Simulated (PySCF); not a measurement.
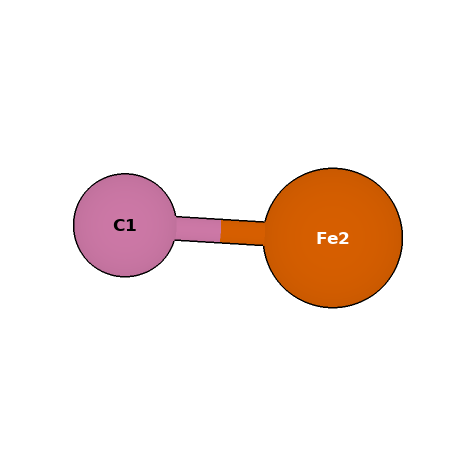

The species is neutral and a spin triplet. Computed geometry: PBE0-D3(BJ)/def2-SVP optimisation. No frequency run is at hand to confirm it as a minimum. Other spin states may lie lower. Properties computed with UKS PBE0, IGLO-III on C, def2-TZVP-core on Fe, non-relativistic (PySCF 2.14.0).

Give the isotropic hyperfine couplings (Fermi-contact term alone) of C1, Fe2.

```tsv
atom	isotope	a_iso (MHz)
C1	13C	25.4
Fe2	57Fe	180.6
```

The run warned: <S^2> over 10 % above the exact value. The run may have ended in an electronic state that isn't the lowest. The determinant isn't a pure spin state (⟨S²⟩ up to 3.21).

Time and hardware: the PySCF run behind this (2 atoms in its input) took 24 s (wall time) on one thread (processor not recorded).
